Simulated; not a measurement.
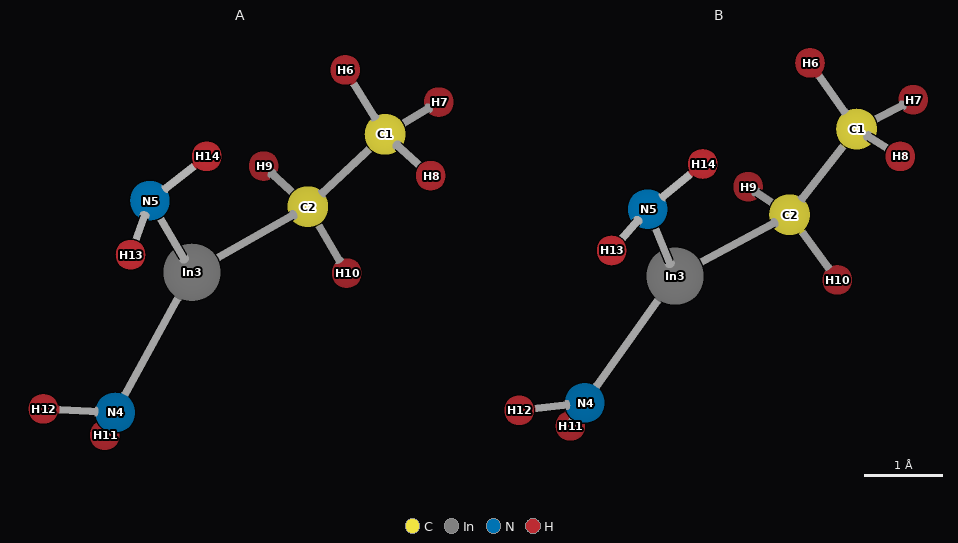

Two geometries of C₂H₉InN₂, drawn at one scale. One is the start of a relaxation, the other its converged end. The picture is a ball-and-stick view, seen from a free direction.

Method: RKS PBE0-D4/def2-TZVP. Settings: force threshold 0.005 eV/Å; at most 150 steps.

Which one is relaxed?

Structure B is the relaxed one. The start comes from GFN2-xTB. H8 moves most after the best rigid fit: 0.30 Å. Largest moves by element: H 0.30 Å, N 0.27 Å, C 0.14 Å, In 0.08 Å. Near-neighbour distances that change, for instance: C2–In3 2.261 → 2.153 Å, In3–N4 2.070 → 2.027 Å, N4–H11 1.015 → 1.009 Å, N5–H14 1.015 → 1.008 Å. Among the angles between lasting bonds that change: In3–N5–H13 110.2° → 119.4°, In3–N4–H12 110.5° → 118.2°, In3–N5–H14 114.3° → 119.5°. After 17 accepted moves (18 points after the start) the energy has fallen by 0.114 eV. The largest force component goes from 0.76 to 0.0022 eV/Å. The line search rejected the trial step at point 17 of the run, counted from 0. The forces were under the threshold at step 16 (counted from 0), but the run went on from there. Cost: 89 s on 4 threads of Arm Neoverse V1 (shared host).
